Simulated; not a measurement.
**F2H4OSi2: density, localisation and related maps**

Input

```
crystal:
  periodic: [false, false, false]
  atoms:
    - { symbol: Si, position_ang: [0.0, 0.0, 0.0] }
    - { symbol: F, position_ang: [0.0, 0.0, 1.59] }
    - { symbol: O, position_ang: [1.5842, 0.0, -0.5594] }
    - { symbol: H, position_ang: [1.9006, -0.9521, -0.6761] }
    - { symbol: F, position_ang: [-0.7489, 1.2974, -0.5295] }
    - { symbol: Si, position_ang: [-1.0456, -1.8115, -0.7393] }
    - { symbol: H, position_ang: [-1.7029, -2.4846, 0.3772] }
    - { symbol: H, position_ang: [-2.0454, -1.4265, -1.7311] }
    - { symbol: H, position_ang: [-0.0777, -2.7173, -1.3511] }
basis:
  gaussian: { orbitals: def2-SVP }
hamiltonian:
  xc: pbe
relax:
  f_tol: 0.02
  max_steps: 40
output:
  orbitals: {}
```

Launched as:

```sh
dft run input.yaml --threads 2 --pin off --max-ram 3072MiB --backend cpu --events-out ev --progress --plain --runs-dir out
```

The fields are those of the run's last geometry, not of the input's.

Level of theory: RKS PBE/def2-SVP.

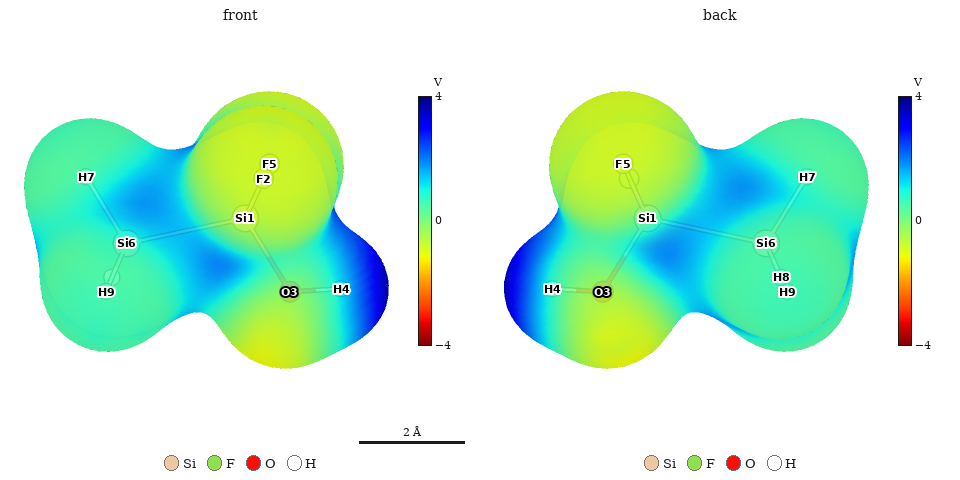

Figure 1. The molecular electrostatic potential painted on the density surface at 0.004 e/bohr³, seen from the front and from behind; the colour scale runs from red (negative) to blue (positive).

Which sites attract a positive test charge, and which a negative one?

Answer. A positive charge is drawn to the negative regions and a negative charge to the positive ones. The most negative region (about −1.1 V) lies over O3, the most positive (about +3.6 V) over H4. O3 is a likely acceptor of a hydrogen bond.

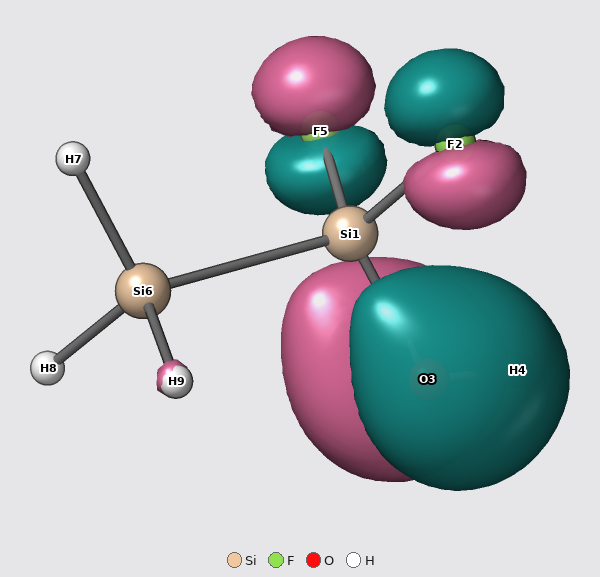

Figure 2. The HOMO−1 at ±0.1 Å⁻³ᐟ² (teal and pink are the two phases), seen at a tilt.

Where does this orbital lie, and at what energy?

Answer. It lies mainly on O3 (about 70 %), F2 (about 5 %) and F5 (about 5 %); largely a lone pair of O3. Its energy is −8.00 eV.

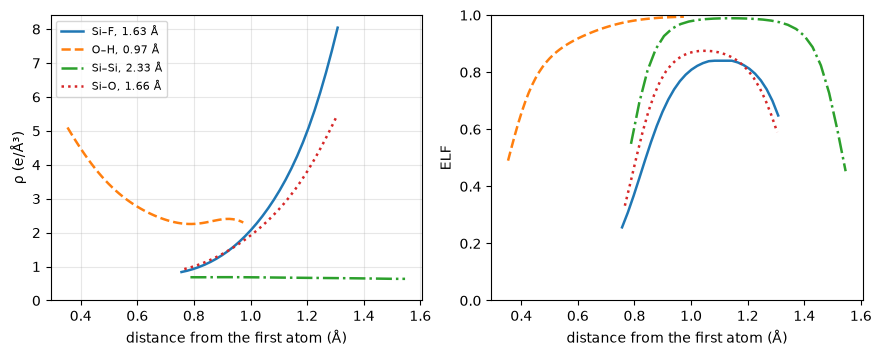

Figure 3. Total electron density and electron localisation function along straight lines between neighbouring atoms. The curves leave out the atomic cores.

What can be read from the curves?

Answer. Si–F (1.63 Å): ρ at the midpoint is about 0.99 e/Å³; the ELF peaks at about 0.85 in the valence shell of F, 0.6 Å from its nucleus, and is about 0.45 at the midpoint.
O–H (0.97 Å): the density is about 3.5 e/Å³ at the midpoint; the ELF climbs to about 1 towards the hydrogen, as it does in any bond to H; a covalent bond by its length.
Si–Si (2.33 Å): the density is about 0.67 e/Å³ at the midpoint; the ELF peaks at about 1 between the atoms; a shared electron pair.
Si–O (1.66 Å): ρ is about 1.1 e/Å³ halfway; the ELF peaks at about 0.85 between the atoms: a shared but strongly polarised pair.

Time and hardware: the PBE/def2-SVP relaxation behind this (9 atoms in its input) took 51 s of wall time on 2 threads of Arm Neoverse V1, with a peak memory of 0.14 GiB. The host was shared, and the program was a development build.
